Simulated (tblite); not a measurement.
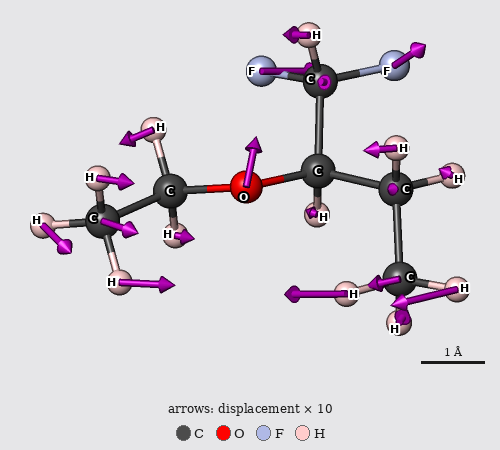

This is a relaxation of C$_{6}$H$_{12}$F$_{2}$O. The starting structure is drawn; purple arrows show the displacements, magnified 10 times. The two geometries are superimposed by the best rigid fit.

A ball-and-stick model, seen at a tilt.

Computed with GFN2-xTB geometry optimisation, gas phase (tblite 0.8.0). 

Question: Describe the change and its energy.

Answer: An H atom moves most after the best rigid fit: 0.15 Å. Largest moves by element: H 0.15 Å, F 0.13 Å, O 0.09 Å, C 0.08 Å. Among the contacts that change: C–O 1.446 → 1.404 Å, C–F 1.371 → 1.358 Å, C–H 1.098 → 1.086 Å, C–O 1.407 → 1.418 Å. Bond angles that change, for instance: O–C–C 112.5° → 110.4°, C–C–C 113.1° → 111.0°. Over 45 geometry steps the energy falls by 0.076 eV. The run took 0.48 s on 1 thread of Arm Neoverse N1 (shared host).
